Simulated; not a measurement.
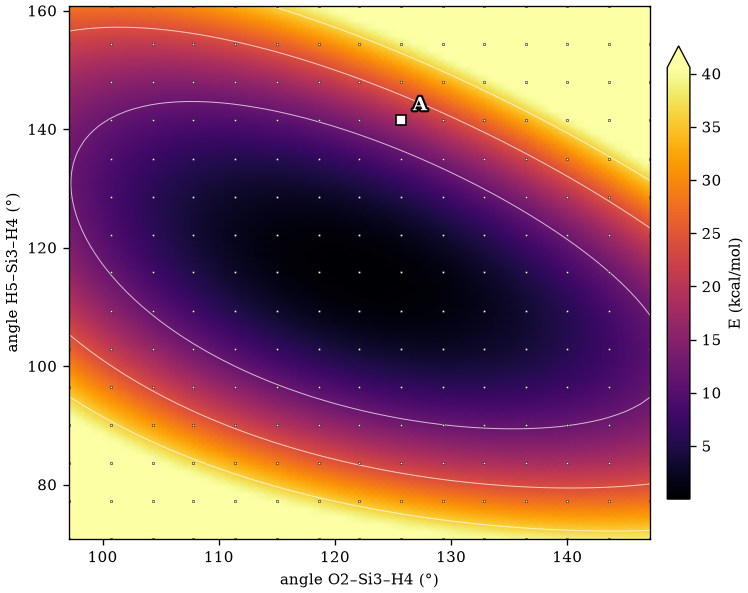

H2NaOSi, SMILES [Na][O][SiH2+], charge +1. Coordinates scanned: (1) angle O2–Si3–H4; (2) angle H5–Si3–H4. Nothing is relaxed (all other coordinates rigid). The grid has 15 × 15 points; 216 points were computed and 9 follow by symmetry. Points are written as (first, second). Energies are in kcal/mol, from the lowest grid point. Theory: RHF/def2-TZVP.

The picture shows a smooth colour map with a few white contour lines, dots at the grid points, one colour for all values above the top of the scale, the point A. Between grid points the surface is interpolated.

**Is A at rest? If not, where is it pushed?**

A, at (125.7°, 141.5°), is not a stationary point. The computed force is 1 kcal/mol for each degree towards smaller values of angle O2–Si3–H4 and 1.3 kcal/mol for each degree towards smaller values of angle H5–Si3–H4.

Run time: the run behind this (5 atoms in its input) took 4.6 min on one thread of Arm Neoverse V2. The host was shared with other jobs. The program was a development build.
